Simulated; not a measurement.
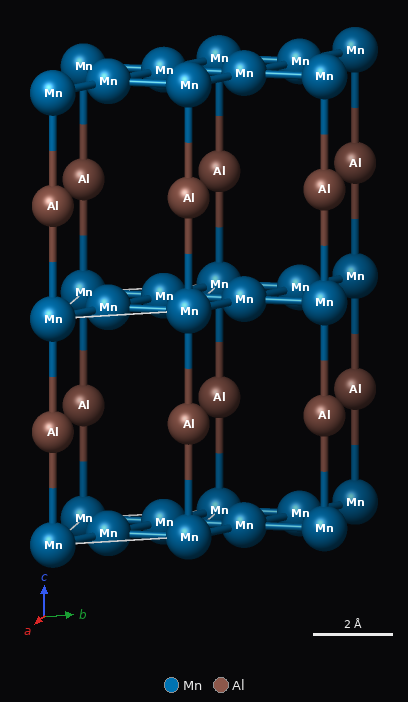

The structure as given in the input (ball-and-stick view of the cell of the calculation, repeated 1 × 2 × 2, seen slightly off an axis). Near neighbours in the crystal (not all of them lie inside the picture): Mn has 6 Mn at 2.09 Å; Mn has 2 Al at 2.92 Å and 6 Mn at 2.09 Å; Al has 2 Mn at 2.92 Å.

Geometry relaxation, with input and output: Mn3Al (part 1 of 2)

The run: geometry relaxation of Mn3Al (P6/mmm, 4 atoms in the cell). Method and program: DFT PBE, scalar-relativistic, plane waves, PAW, spin-polarised.

The structure was made by a generator, so it may or may not be a known phase. Figures and captions count atoms from 1; the log counts them from 0 in places.

## The input
```yaml
crystal:
  lattice:
    - [3.61475403, 0.0, 0.0]
    - [-1.80737701, 3.13046881, 0.0]
    - [0.0, 0.0, 5.84356742]
  atoms:
    - { symbol: Mn, position: [0.33333333, 0.66666667, 0.0], spin: 4.0 }
    - { symbol: Mn, position: [0.66666667, 0.33333333, 0.0], spin: 4.0 }
    - { symbol: Mn, position: [0.0, 0.0, 0.0], spin: 4.0 }
    - { symbol: Al, position: [0.0, 0.0, 0.5] }
basis:
  ecutwfc: 420
kpoints:
  mp_grid: { grid: [6, 6, 4] }
hamiltonian:
  xc: pbe
scf:
  occupations: { method: gaussian, width: 0.1 }
  lower_state_search: "off"
output:
  forces: true
  stress: true
  eigenvalues: true
  populations: true
magnetization:
  spin_polarized: true
relax:
  adjacent_minimum: "off"
  f_tol: 0.04
  max_steps: 70
  cell: { stress_tol: 0.4 }
```

Machine: 1 thread of Arm Neoverse V2, 256 GiB of memory available, shared host.

Launch command:
```bash
dft run input.yaml --threads 1 --pin off --max-ram 2560MiB --backend cpu --events-out ev --progress --plain --runs-dir out
```

## Log
```
Engine: dft, aarch64-unknown-linux-gnu
Pseudopotentials: kind: paw
Pseudopotential: Mn, paw, valence charge 15, recommended cutoff 420 eV (normal), Mn.paw
Pseudopotential: Al, paw, valence charge 3, recommended cutoff 420 eV (normal), Al.paw
Functional definition: PBE
  parameter kappa = 0.804
  parameter beta = 0.06672455060314922
  exchange = pbe_x(kappa = kappa, mu = beta*pi^2/3)
  correlation = pbe_c(beta = beta)
Crystal: 4 atoms, lattice volume = 66.125 Å³
Basis set: ecut = 420 eV, 1291 PW (Γ), exchange–correlation on 50×50×80 points (8 copies of the dense FFT grid, shifted against one another)
Bands: 36, of which v1, the nominal top of the filled ones, is band 24 counted from 1 (23 counted from 0)
Symmetry: 24 space group operations
Space group: P6/mmm (ITA 191), of the structure as read, at distance tolerance 4.0e-5 Å
Magnetic group: BNS 191.233 (UNI 1463), of the structure as read, at distance tolerance 4.0e-5 Å
k-points: 21 of 144
Non-local potential: Mn, projectors of the file, l = 0: 3, l = 1: 2, l = 2: 3, l = 3: 1
Non-local potential: Al, projectors of the file, l = 0: 2, l = 1: 2, l = 2: 1
PAW form: soft (Blöchl's): semilocal exchange-correlation on the pseudo side does not see the compensation charge
PAW one-centre angular grid: Mn, 590 points (default); XC on 64 Gauss nodes
PAW one-centre angular grid: Al, 110 points (default); XC on 64 Gauss nodes
Initial density: superposition of atomic densities (chi_scale 0.1, normalization cell)
Starting moments: Σ|m| = 12 μB on 3 of 4 sites
Initial wavefunctions: pseudopotential atomic-orbital guess
Functional: x = pbe(κ = 0.804, μ = 0.2195149727645171), c = pbe(β = 0.06672455060314922)
SCF iter   1: F=—  HF=-12231.082621 eV  |F-HF|=—  |Δ(HF+E_count)|=         —  Δρ=1.74e-1 (↑4.84e-2 ↓1.74e-1)  dr2=5.61e1  dr2_m=6.11e0  M=7.272 μB ∫|m|=7.593 μB  β_m=0.30  ethr=3.10e-3  ⟨swp⟩=5.9  Hψ=6197  notcnv=0
preconditioner: auto → Kerker (q_TF=auto, 2.586 Å⁻¹)  [metal: Δε(μ)=0.047 eV  Ē_g=8.180 eV  σ=0.100 eV  W_gap=0.26  n_scr=22 (ndim 8)  ℏωp=22.4 eV  f_vac=0.000  D(μ)=2.49/eV (n_scr^D=22)]
spin=Collinear: Kerker preconditioning applied to the charge; magnetization (m = ρ↑ − ρ↓) channel mixes plain (no charge-response kernel on spin).
SCF iter   2: F=—  HF=-12226.696233 eV  |F-HF|=—  |Δ(HF+E_count)|=    4.39e0  Δρ=1.38e-1 (↑1.11e-1 ↓1.38e-1)  dr2=2.02e1  dr2_m=8.82e0  M=6.748 μB ∫|m|=6.862 μB  β_m=0.30  ethr=3.10e-3  ⟨swp⟩=3.0  Hψ=3224  notcnv=0  defer=134
Mixer restart at iter 2: flushing history
spin-set hold released at iteration 2 (the charge has settled, or the pull on large starting moments outlasts its swing): the magnetisation degrees of freedom join the quasi-Newton model from the next iteration; the mixer history was flushed
SCF iter   3: F=—  HF=-12226.249442 eV  |F-HF|=—  |Δ(HF+E_count)|=   4.47e-1  Δρ=1.04e-1 (↑1.04e-1 ↓1.04e-1)  dr2=1.06e1  dr2_m=6.06e0  M=6.275 μB ∫|m|=6.346 μB  β_m=0.56  ethr=3.10e-3  ⟨swp⟩=2.4  Hψ=2050  notcnv=0  defer=131
SCF iter   4: F=—  HF=-12228.036832 eV  |F-HF|=—  |Δ(HF+E_count)|=    1.79e0  Δρ=1.21e-1 (↑1.21e-1 ↓1.20e-1)  dr2=3.57e1  dr2_m=1.05e0  M=4.180 μB ∫|m|=4.196 μB  β_m=0.47  ethr=3.10e-3  ⟨swp⟩=3.7  Hψ=3522  notcnv=0  defer=136
SCF iter   5: F=—  HF=-12227.054738 eV  |F-HF|=—  |Δ(HF+E_count)|=   9.82e-1  Δρ=8.91e-2 (↑8.52e-2 ↓8.91e-2)  dr2=1.83e1  dr2_m=4.77e-1  M=3.241 μB ∫|m|=3.260 μB  β_m=0.36  ethr=3.10e-3  ⟨swp⟩=3.7  Hψ=3503  notcnv=0  defer=135
SCF iter   6: F=—  HF=-12226.247310 eV  |F-HF|=—  |Δ(HF+E_count)|=   8.07e-1  Δρ=3.52e-2 (↑3.52e-2 ↓2.87e-2)  dr2=2.47e0  dr2_m=1.90e-1  M=2.883 μB ∫|m|=2.899 μB  β_m=0.55  ethr=3.10e-3  ⟨swp⟩=3.0  Hψ=2424  notcnv=0  defer=134
SCF iter   7: F=—  HF=-12226.160469 eV  |F-HF|=—  |Δ(HF+E_count)|=   8.68e-2  Δρ=8.47e-3 (↑7.86e-3 ↓8.47e-3)  dr2=8.86e-2  dr2_m=3.69e-3  M=2.374 μB ∫|m|=2.380 μB  β_m=0.54  ethr=3.10e-3  ⟨swp⟩=2.2  Hψ=1967  notcnv=0  defer=136
SCF iter   8: F=—  HF=-12226.151036 eV  |F-HF|=—  |Δ(HF+E_count)|=   9.43e-3  Δρ=3.18e-3 (↑3.05e-3 ↓3.18e-3)  dr2=1.14e-2  dr2_m=1.38e-3  M=2.383 μB ∫|m|=2.385 μB  β_m=0.76  ethr=1.85e-4  ⟨swp⟩=2.3  Hψ=2259  notcnv=0  defer=139
SCF iter   9: F=—  HF=-12226.151984 eV  |F-HF|=—  |Δ(HF+E_count)|=   9.48e-4  Δρ=1.54e-3 (↑1.54e-3 ↓1.12e-3)  dr2=8.19e-4  dr2_m=8.76e-4  M=2.398 μB ∫|m|=2.398 μB  β_m=0.88  ethr=2.38e-5  ⟨swp⟩=2.0  Hψ=2148  notcnv=0  defer=139
SCF iter  10: F=—  HF=-12226.152573 eV  |F-HF|=—  |Δ(HF+E_count)|=   5.89e-4  Δρ=1.40e-3 (↑1.40e-3 ↓5.71e-4)  dr2=2.15e-3  dr2_m=1.99e-4  M=2.347 μB ∫|m|=2.347 μB  β_m=0.88  ethr=1.71e-6  ⟨swp⟩=2.0  Hψ=2022  notcnv=0  defer=139
SCF iter  11: F=—  HF=-12226.152656 eV  |F-HF|=—  |Δ(HF+E_count)|=   8.30e-5  Δρ=8.33e-4 (↑4.30e-4 ↓8.33e-4)  dr2=9.62e-4  dr2_m=6.65e-5  M=2.335 μB ∫|m|=2.335 μB  β_m=0.94  ethr=1.71e-6  ⟨swp⟩=2.1  Hψ=1867  notcnv=0  defer=139
SCF iter  12: F=—  HF=-12226.152668 eV  |F-HF|=—  |Δ(HF+E_count)|=   1.17e-5  Δρ=4.88e-4 (↑2.22e-4 ↓4.88e-4)  dr2=1.20e-4  dr2_m=4.69e-5  M=2.323 μB ∫|m|=2.323 μB  β_m=0.87  ethr=1.71e-6  ⟨swp⟩=1.6  Hψ=1460  notcnv=0  defer=139
SCF iter  13: F=—  HF=-12226.152740 eV  |F-HF|=—  |Δ(HF+E_count)|=   7.19e-5  Δρ=8.85e-4 (↑8.85e-4 ↓3.12e-4)  dr2=9.29e-4  dr2_m=6.46e-5  M=2.312 μB ∫|m|=2.312 μB  β_m=0.77  ethr=2.51e-7  ⟨swp⟩=2.0  Hψ=2145  notcnv=0  defer=139  recentre
SCF iter  14: F=—  HF=-12226.152729 eV  |F-HF|=—  |Δ(HF+E_count)|=   1.05e-5  Δρ=3.88e-4 (↑3.88e-4 ↓2.92e-4)  dr2=2.05e-4  dr2_m=2.55e-5  M=2.303 μB ∫|m|=2.303 μB  β_m=0.77  ethr=2.51e-7  ⟨swp⟩=2.0  Hψ=2247  notcnv=0  defer=139
SCF iter  15: F=—  HF=-12226.152737 eV  |F-HF|=—  |Δ(HF+E_count)|=   8.33e-6  Δρ=2.54e-4 (↑1.03e-4 ↓2.54e-4)  dr2=7.08e-5  dr2_m=7.46e-6  M=2.294 μB ∫|m|=2.294 μB  β_m=0.81  ethr=2.51e-7  ⟨swp⟩=2.0  Hψ=1910  notcnv=0  defer=139
SCF iter  16: F=—  HF=-12226.152745 eV  |F-HF|=—  |Δ(HF+E_count)|=   7.75e-6  Δρ=1.40e-4 (↑1.40e-4 ↓1.36e-4)  dr2=1.06e-5  dr2_m=8.41e-6  M=2.284 μB ∫|m|=2.284 μB  β_m=0.91  ethr=1.48e-7  ⟨swp⟩=2.0  Hψ=1957  notcnv=0  defer=139
SCF iter  17: F=—  HF=-12226.152750 eV  |F-HF|=—  |Δ(HF+E_count)|=   4.66e-6  Δρ=1.43e-4 (↑1.43e-4 ↓5.80e-5)  dr2=1.78e-5  dr2_m=3.55e-6  M=2.289 μB ∫|m|=2.289 μB  β_m=0.95  ethr=2.21e-8  ⟨swp⟩=2.0  Hψ=2193  notcnv=0  defer=139
SCF iter  18: F=—  HF=-12226.152753 eV  |F-HF|=—  |Δ(HF+E_count)|=   3.38e-6  Δρ=1.11e-4 (↑1.11e-4 ↓4.82e-5)  dr2=1.57e-5  dr2_m=8.79e-7  M=2.298 μB ∫|m|=2.298 μB  β_m=0.98  ethr=2.21e-8  ⟨swp⟩=2.1  Hψ=1728  notcnv=0  defer=139
SCF iter  19: F=—  HF=-12226.152754 eV  |F-HF|=—  |Δ(HF+E_count)|=   7.49e-7  Δρ=7.56e-5 (↑7.56e-5 ↓6.11e-5)  dr2=1.19e-5  dr2_m=6.37e-8  M=2.302 μB ∫|m|=2.302 μB  β_m=0.80  ethr=2.21e-8  ⟨swp⟩=1.5  Hψ=1651  notcnv=0  defer=139
SCF iter  20: F=—  HF=-12226.152754 eV  |F-HF|=—  |Δ(HF+E_count)|=   3.85e-7  Δρ=4.29e-5 (↑4.29e-5 ↓3.61e-5)  dr2=4.00e-6  dr2_m=2.00e-8  M=2.302 μB ∫|m|=2.302 μB  β_m=0.82  ethr=2.21e-8  ⟨swp⟩=1.0  Hψ=1367  notcnv=0  defer=139
iter 21 did not close the SCF: its close was put off until two iterations running show no level that it waits for move by more than its bar (scf_convergence_deferred on its scf_iter line)
SCF iter  21: F=-12226.152753 eV  HF=-12226.152753 eV  |F-HF|=7.04e-8  |Δ(HF+E_count)|=   2.01e-7  Δρ=7.89e-6 (↑7.89e-6 ↓4.54e-6)  dr2=7.74e-8  dr2_m=3.54e-9  M=2.302 μB ∫|m|=2.302 μB  β_m=0.70  ethr=2.08e-10  ⟨swp⟩=9.6  Hψ=7364  notcnv=0
iter 22 did not close the SCF: its close was put off until two iterations running show no level that it waits for move by more than its bar (scf_convergence_deferred on its scf_iter line)
SCF iter  22: F=-12226.152753 eV  HF=-12226.152753 eV  |F-HF|=1.46e-8  |Δ(HF+E_count)|=   6.69e-9  Δρ=3.07e-6 (↑3.07e-6 ↓1.90e-6)  dr2=1.68e-8  dr2_m=5.00e-10  M=2.302 μB ∫|m|=2.302 μB  β_m=0.81  ethr=1.61e-10  ⟨swp⟩=2.9  Hψ=4545  notcnv=0
SCF iter  23: F=-12226.152753 eV  HF=-12226.152753 eV  |F-HF|=4.83e-9  |Δ(HF+E_count)|=  3.57e-10  Δρ=1.61e-6 (↑1.61e-6 ↓1.04e-6)  dr2=5.26e-9  dr2_m=8.96e-11  M=2.302 μB ∫|m|=2.302 μB  ethr=3.49e-11  ⟨swp⟩=2.0  Hψ=3920  notcnv=0
SCF 1 converged in 23 iterations: F = -12226.152753 eV  dr2 = 5.26e-9
  greatest PAW one-centre occupation: 1.002 electrons in one spin orbital (limit 2), on the Mn atom at site 1 (counted from 0), in its partial waves of l = 1
relax step   1: F+E_penalty+E_count = -12226.15275339 eV  Δ(F+E_penalty+E_count) = +0.000e0 eV  max|allowed force component| = 1.272e-17 eV/Å  Δτ_max = 0.0000 Å  P = +34.571 GPa  Ω = 66.125 Å³  (23 SCF iters, dr2 threshold 1.00e-7 eV, accepted)
Crystal: 4 atoms, lattice volume = 69.906 Å³
Basis set: ecut = 420 eV, 1387 PW (Γ), exchange–correlation on 50×50×80 points (8 copies of the dense FFT grid, shifted against one another)
Initial density: handed on by an earlier stage of this run
Starting moments: Σ|m| = 12 μB on 3 of 4 sites; this step starts from the density that it was given
Initial wavefunctions: those handed on with the density
iter 1 solved again at ethr=2.30e-4 eV; its pass at ethr=3.10e-3 eV (dr2=1.10e-1 eV) is discarded
SCF iter   1: F=—  HF=-12228.128294 eV  |F-HF|=—  |Δ(HF+E_count)|=         —  Δρ=2.23e-2 (↑1.75e-2 ↓2.23e-2)  dr2=1.13e-1  dr2_m=2.37e-1  M=2.591 μB ∫|m|=2.591 μB  β_m=0.30  ethr=2.30e-4  ⟨swp⟩=1.8  Hψ=9453  notcnv=0
preconditioner: auto → Kerker (q_TF=auto, 2.563 Å⁻¹)  [metal: Δε(μ)=0.020 eV  Ē_g=5.725 eV  σ=0.100 eV  W_gap=0.11  n_scr=22 (ndim 8)  ℏωp=21.8 eV  f_vac=0.000  D(μ)=5.35/eV (n_scr^D=54)]
spin=Collinear: Kerker preconditioning applied to the charge; magnetization (m = ρ↑ − ρ↓) channel mixes plain (no charge-response kernel on spin).
SCF iter   2: F=—  HF=-12228.182567 eV  |F-HF|=—  |Δ(HF+E_count)|=   5.43e-2  Δρ=1.66e-2 (↑1.56e-2 ↓1.66e-2)  dr2=4.69e-2  dr2_m=1.58e-1  M=2.708 μB ∫|m|=2.708 μB  β_m=0.65  ethr=2.30e-4  ⟨swp⟩=2.3  Hψ=2268  notcnv=0
SCF iter   3: F=—  HF=-12228.291462 eV  |F-HF|=—  |Δ(HF+E_count)|=   1.09e-1  Δρ=1.78e-2 (↑1.78e-2 ↓1.61e-2)  dr2=7.23e-1  dr2_m=2.72e-2  M=2.946 μB ∫|m|=2.946 μB  β_m=0.33  ethr=9.76e-5  ⟨swp⟩=2.9  Hψ=3082  notcnv=0  recentre
SCF iter   4: F=—  HF=-12228.268451 eV  |F-HF|=—  |Δ(HF+E_count)|=   2.30e-2  Δρ=1.68e-2 (↑1.13e-2 ↓1.68e-2)  dr2=4.39e-1  dr2_m=3.93e-2  M=2.898 μB ∫|m|=2.899 μB  β_m=0.38  ethr=9.76e-5  ⟨swp⟩=3.0  Hψ=3252  notcnv=0  defer=60
SCF iter   5: F=—  HF=-12228.262920 eV  |F-HF|=—  |Δ(HF+E_count)|=   5.53e-3  Δρ=3.86e-3 (↑3.86e-3 ↓3.54e-3)  dr2=5.52e-3  dr2_m=7.53e-3  M=3.212 μB ∫|m|=3.212 μB  β_m=0.69  ethr=9.76e-5  ⟨swp⟩=2.4  Hψ=2610  notcnv=0  defer=94
SCF iter   6: F=—  HF=-12228.268141 eV  |F-HF|=—  |Δ(HF+E_count)|=   5.22e-3  Δρ=3.30e-3 (↑3.30e-3 ↓2.96e-3)  dr2=3.92e-3  dr2_m=4.88e-3  M=3.400 μB ∫|m|=3.401 μB  β_m=0.60  ethr=1.15e-5  ⟨swp⟩=2.0  Hψ=2627  notcnv=0  defer=98
SCF iter   7: F=—  HF=-12228.269171 eV  |F-HF|=—  |Δ(HF+E_count)|=   1.03e-3  Δρ=1.07e-3 (↑1.07e-3 ↓6.05e-4)  dr2=4.07e-4  dr2_m=3.80e-4  M=3.334 μB ∫|m|=3.334 μB  β_m=0.80  ethr=8.18e-6  ⟨swp⟩=1.8  Hψ=1731  notcnv=0  defer=96
SCF iter   8: F=—  HF=-12228.269331 eV  |F-HF|=—  |Δ(HF+E_count)|=   1.60e-4  Δρ=8.05e-4 (↑8.05e-4 ↓5.40e-4)  dr2=3.44e-4  dr2_m=2.59e-4  M=3.340 μB ∫|m|=3.341 μB  β_m=0.90  ethr=8.48e-7  ⟨swp⟩=2.1  Hψ=2216  notcnv=0  defer=95
SCF iter   9: F=—  HF=-12228.269398 eV  |F-HF|=—  |Δ(HF+E_count)|=   6.71e-5  Δρ=2.52e-4 (↑1.48e-4 ↓2.52e-4)  dr2=3.14e-5  dr2_m=2.07e-5  M=3.328 μB ∫|m|=3.329 μB  β_m=0.95  ethr=7.16e-7  ⟨swp⟩=1.6  Hψ=1582  notcnv=0  defer=95
SCF iter  10: F=—  HF=-12228.269413 eV  |F-HF|=—  |Δ(HF+E_count)|=   1.47e-5  Δρ=1.16e-4 (↑1.16e-4 ↓1.03e-4)  dr2=3.14e-5  dr2_m=1.28e-6  M=3.328 μB ∫|m|=3.328 μB  β_m=0.97  ethr=6.53e-8  ⟨swp⟩=2.1  Hψ=2266  notcnv=0  defer=94
SCF iter  11: F=—  HF=-12228.269417 eV  |F-HF|=—  |Δ(HF+E_count)|=   4.44e-6  Δρ=1.85e-4 (↑1.85e-4 ↓9.05e-5)  dr2=5.14e-5  dr2_m=1.59e-6  M=3.327 μB ∫|m|=3.327 μB  β_m=0.73  ethr=6.53e-8  ⟨swp⟩=2.7  Hψ=2582  notcnv=0  defer=93
SCF iter  12: F=—  HF=-12228.269412 eV  |F-HF|=—  |Δ(HF+E_count)|=   5.18e-6  Δρ=6.38e-5 (↑6.26e-5 ↓6.38e-5)  dr2=9.74e-6  dr2_m=7.10e-8  M=3.326 μB ∫|m|=3.327 μB  β_m=0.75  ethr=6.53e-8  ⟨swp⟩=1.7  Hψ=1576  notcnv=0  defer=92
SCF iter  13: F=—  HF=-12228.269411 eV  |F-HF|=—  |Δ(HF+E_count)|=   1.16e-6  Δρ=2.04e-5 (↑2.04e-5 ↓1.84e-5)  dr2=8.73e-7  dr2_m=8.21e-9  M=3.326 μB ∫|m|=3.327 μB  β_m=0.88  ethr=2.03e-8  ⟨swp⟩=1.6  Hψ=1593  notcnv=0  defer=92
iter 14 did not close the SCF: its close was put off until two iterations running show no level that it waits for move by more than its bar (scf_convergence_deferred on its scf_iter line)
SCF iter  14: F=-12228.269411 eV  HF=-12228.269411 eV  |F-HF|=3.73e-8  |Δ(HF+E_count)|=   9.64e-8  Δρ=4.25e-6 (↑3.20e-6 ↓4.25e-6)  dr2=4.18e-8  dr2_m=6.01e-10  M=3.327 μB ∫|m|=3.327 μB  β_m=0.87  ethr=8.33e-10  ⟨swp⟩=9.2  Hψ=7081  notcnv=0
iter 15 did not close the SCF: its close was put off until two iterations running show no level that it waits for move by more than its bar (scf_convergence_deferred on its scf_iter line)
SCF iter  15: F=-12228.269411 eV  HF=-12228.269411 eV  |F-HF|=2.28e-8  |Δ(HF+E_count)|=   1.09e-9  Δρ=2.88e-6 (↑2.86e-6 ↓2.88e-6)  dr2=2.58e-8  dr2_m=3.65e-11  M=3.327 μB ∫|m|=3.327 μB  β_m=0.93  ethr=8.70e-11  ⟨swp⟩=2.2  Hψ=4237  notcnv=0
SCF iter  16: F=-12228.269411 eV  HF=-12228.269411 eV  |F-HF|=8.33e-10  |Δ(HF+E_count)|=  9.95e-10  Δρ=7.15e-7 (↑7.15e-7 ↓5.68e-7)  dr2=1.29e-9  dr2_m=1.48e-11  M=3.327 μB ∫|m|=3.327 μB  ethr=5.38e-11  ⟨swp⟩=1.7  Hψ=3229  notcnv=0
SCF 2 converged in 16 iterations: F = -12228.269411 eV  dr2 = 1.29e-9
  greatest PAW one-centre occupation: 1.001 electrons in one spin orbital (limit 2), on the Mn atom at site 1 (counted from 0), in its partial waves of l = 1
relax step   2: F+E_penalty+E_count = -12228.26941069 eV  Δ(F+E_penalty+E_count) = -2.117e0 eV  max|allowed force component| = 7.517e-18 eV/Å  Δτ_max = 0.0000 Å  P = +13.901 GPa  Ω = 69.906 Å³  energy of the carried Pulay correction = -1.205e-3 eV  (16 SCF iters, dr2 threshold 4.00e-7 eV, accepted)
[... from here on the SCF iterations and repeated set-up lines of each step are left out, up to the last step ...]
SCF 3 converged in 16 iterations: F = -12229.401050 eV  dr2 = 6.99e-9
relax step   3: F+E_penalty+E_count = -12229.40105016 eV  Δ(F+E_penalty+E_count) = -1.132e0 eV  max|allowed force component| = 9.107e-18 eV/Å  Δτ_max = 0.0000 Å  P = +4.747 GPa  Ω = 70.278 Å³  energy of the carried Pulay correction = -1.469e-3 eV  (16 SCF iters, dr2 threshold 4.00e-7 eV, accepted)
SCF 4 converged in 21 iterations: F = -12230.127700 eV  dr2 = 8.89e-8
relax step   4: F+E_penalty+E_count = -12230.12770036 eV  Δ(F+E_penalty+E_count) = -7.267e-1 eV  max|allowed force component| = 1.388e-17 eV/Å  Δτ_max = 0.0000 Å  P = +5.232 GPa  Ω = 68.954 Å³  energy of the carried Pulay correction = -1.256e-3 eV  (21 SCF iters, dr2 threshold 4.00e-7 eV, accepted)
SCF 5 converged in 16 iterations: F = -12230.634272 eV  dr2 = 1.99e-9
relax step   5: F+E_penalty+E_count = -12230.63427166 eV  Δ(F+E_penalty+E_count) = -5.066e-1 eV  max|allowed force component| = 3.383e-17 eV/Å  Δτ_max = 0.0000 Å  P = +1.751 GPa  Ω = 68.414 Å³  energy of the carried Pulay correction = -1.261e-3 eV  (16 SCF iters, dr2 threshold 4.00e-7 eV, accepted)
SCF 6 converged in 19 iterations: F = -12230.710155 eV  dr2 = 2.94e-9
relax step   6: F+E_penalty+E_count = -12230.71015514 eV  Δ(F+E_penalty+E_count) = -7.588e-2 eV  max|allowed force component| = 7.864e-17 eV/Å  Δτ_max = 0.0000 Å  P = +3.612 GPa  Ω = 67.576 Å³  energy of the carried Pulay correction = -1.127e-3 eV  (19 SCF iters, dr2 threshold 4.00e-7 eV, accepted)
SCF 7 converged in 14 iterations: F = -12230.733985 eV  dr2 = 7.34e-8
relax step   7: F+E_penalty+E_count = -12230.73398482 eV  Δ(F+E_penalty+E_count) = -2.383e-2 eV  max|allowed force component| = 9.252e-18 eV/Å  Δτ_max = 0.0000 Å  P = +2.438 GPa  Ω = 68.836 Å³  energy of the carried Pulay correction = -1.478e-3 eV  (14 SCF iters, dr2 threshold 4.00e-7 eV, accepted)
SCF 8 converged in 15 iterations: F = -12230.754178 eV  dr2 = 1.85e-10
relax step   8: F+E_penalty+E_count = -12230.75417832 eV  Δ(F+E_penalty+E_count) = -2.019e-2 eV  max|allowed force component| = 1.249e-16 eV/Å  Δτ_max = 0.0000 Å  P = -0.010 GPa  Ω = 71.606 Å³  energy of the carried Pulay correction = -2.227e-3 eV  (15 SCF iters, dr2 threshold 4.00e-7 eV, accepted)
SCF 9 converged in 10 iterations: F = -12230.841020 eV  dr2 = 1.24e-9
relax step   9: F+E_penalty+E_count = -12230.84102003 eV  Δ(F+E_penalty+E_count) = -8.684e-2 eV  max|allowed force component| = 9.136e-17 eV/Å  Δτ_max = 0.0000 Å  P = +1.866 GPa  Ω = 71.606 Å³  stress off target by 2.64e0 GPa  SCF on the basis re-selected at this cell (its energy is not comparable with the rows above)  (10 SCF iters)
SCF 10 converged in 10 iterations: F = -12230.858918 eV  dr2 = 2.53e-7
```

Timing: the PBE cell relaxation behind this (4 atoms in its input) took 1.9 min (wall time) on one thread of Arm Neoverse V2. The machine was shared, so the time is rough. The program was a development build.
